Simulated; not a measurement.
## Electronic structure of C₂H₆N₂S (SMILES CSC(=N)N) in real space

Input

```
crystal:
  periodic: [false, false, false]
  atoms:
    - { symbol: C, position_ang: [1.61701, 0.13926, 0.62332] }
    - { symbol: S, position_ang: [0.77755, -1.19817, -0.27995] }
    - { symbol: C, position_ang: [-0.82818, -0.39928, -0.20248] }
    - { symbol: "N", position_ang: [-1.6299, -0.6422, 0.78319] }
    - { symbol: "N", position_ang: [-1.22441, 0.49879, -1.23689] }
    - { symbol: H, position_ang: [1.51862, 1.09494, 0.06704] }
    - { symbol: H, position_ang: [2.69332, -0.11006, 0.72232] }
    - { symbol: H, position_ang: [1.17816, 0.24843, 1.63718] }
    - { symbol: H, position_ang: [-1.3631, -1.29826, 1.55059] }
    - { symbol: H, position_ang: [-0.58221, 0.69853, -2.03525] }
    - { symbol: H, position_ang: [-2.15685, 0.96804, -1.20543] }
basis:
  gaussian:
    orbitals: def2-SVP
hamiltonian:
  xc: hf
output:
  orbitals: {}
```

Run with:

```sh
python energy_c2h6n2s.py
```

Computed with SCF hf, Gaussian basis.

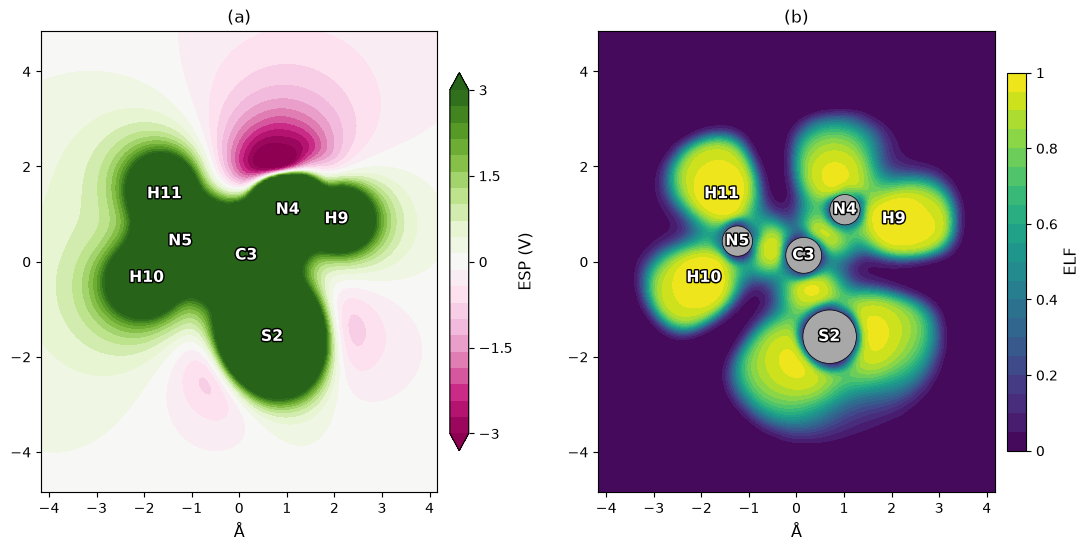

Figure 1. (a) molecular electrostatic potential; (b) ELF on the plane of atoms C3, N4 and H9. Grey discs cover the atomic cores in the ELF map.

**What do the fields say about this system?**

- The section cuts through S, C, N and H sites.
- C–N (1.29 Å): the ELF peaks at about 0.90 between the atoms; localised, covalent bonding.
- C–S (1.80 Å): the ELF peaks at about 0.95 between the atoms: a covalent bond.
- N–H (1.04 Å): the ELF climbs to about 1 towards the hydrogen, as it does in any bond to H (an ordinary covalent bond to hydrogen).
- C–N (1.43 Å): the ELF peaks at about 0.95 between the atoms (a covalent bond).
- The ELF also peaks beside S2 and N4, away from the bonds: lone-pair regions.
- Outside the dense part of the molecule the potential is most negative (−3.5 V) near N4.

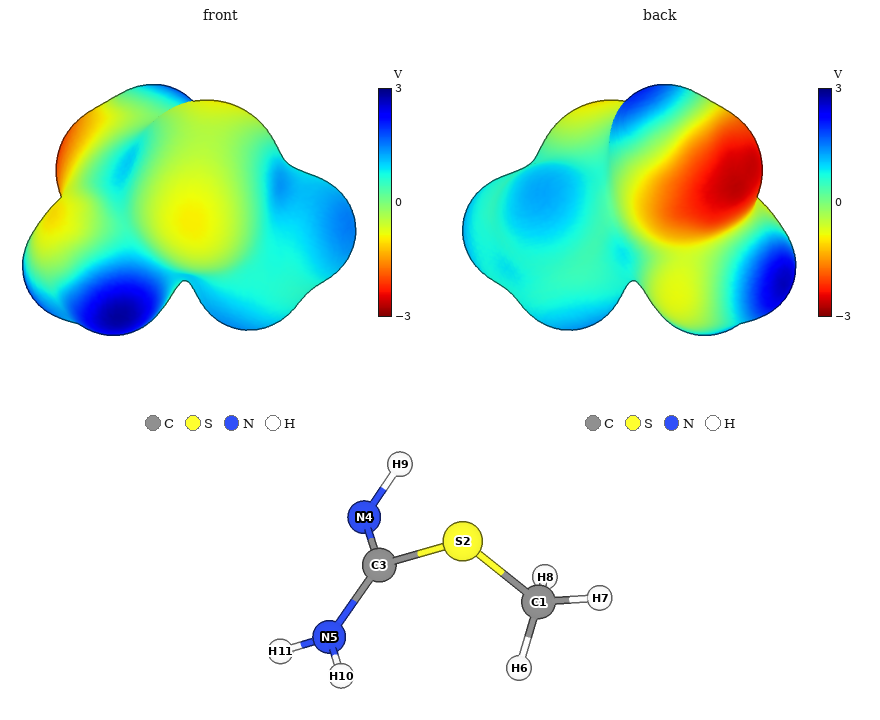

Figure 2. The molecular electrostatic potential painted on the density surface at 0.004 e/bohr³, seen from the front and from behind; the colour scale runs from red (negative) to blue (positive). The bare structure is drawn below in the same view.

**Describe the electrostatic potential map.**

The most negative region (about −2.6 V, or −60 kcal/mol for a unit charge) lies over N4, the most positive (about +2.7 V, or +62 kcal/mol for a unit charge) over H10 and H11. N4 is the likeliest acceptor of a hydrogen bond.

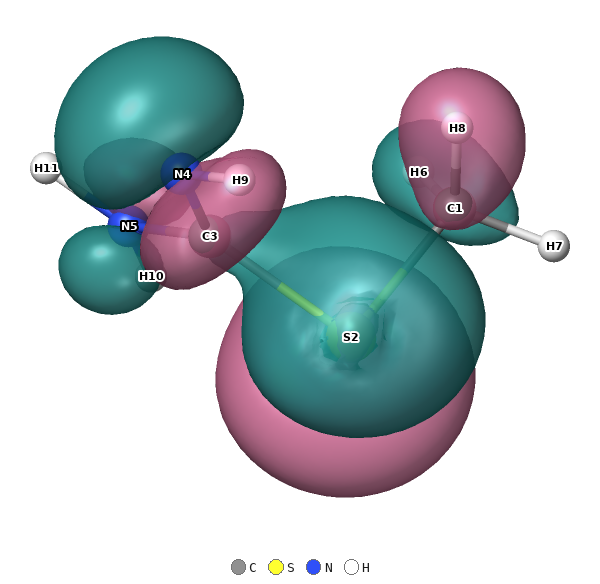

Figure 3. The HOMO at ±0.08 Å⁻³ᐟ² (teal and pink are the two phases), seen from one side.

**What is the character of this orbital?**

By Hirshfeld shares it lies mainly on S2 (about 60 %) and N4 (about 20 %). Its energy is −9.58 eV.

The run behind this (11 atoms in its input) took 1.2 s of wall time on one thread of Intel Xeon 6975P-C (Granite Rapids). The host was shared with other jobs. The program was a development build.
